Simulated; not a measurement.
# Layer-resolved density of states of Ti₂NCl₂ MXene bilayer

The density of states of Ti₂NCl₂ MXene bilayer, projected onto the atoms of each layer (PBE-D3(BJ), 18 × 18 k-points in the plane). Symbols along the top name the layers, the dashed line is the Fermi level. The brightest or darkest 1 % of values share one colour.

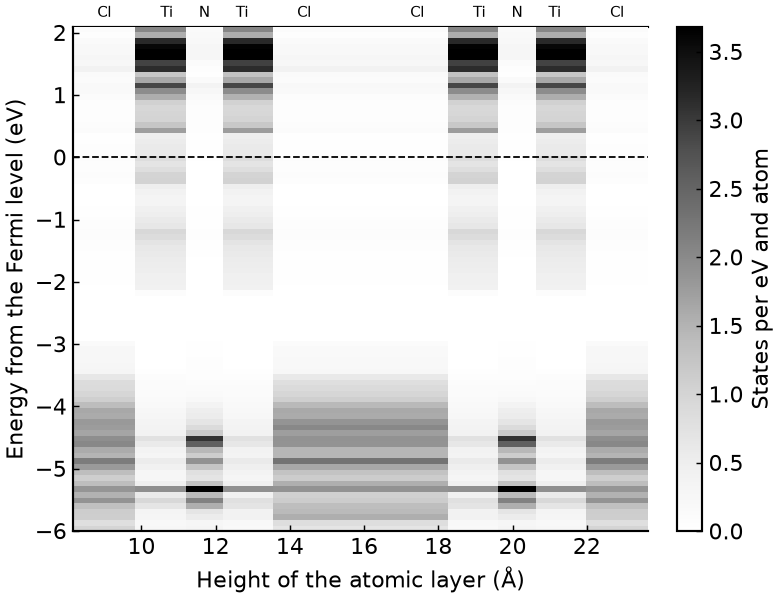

Within 1 eV of the Fermi level the Ti layers at 10.7, 12.7, 19.1 and 21.1 Å have the most states, 0.81 per eV and atom, and the N layers at 11.7 and 20.1 Å the fewest, 0.05. Only some of the empty bands were computed, so the map stops below the last of them and may lack states near its top. Whether such a sheet can be made isn't tested here.

The run (SCF, bands and DOS, PBE-D3(BJ), Ti2NCl2, 10 atoms, k-mesh 18×18×1, cutoff 420 eV) took 48 s on 4 threads of Arm Neoverse V2, shared host.
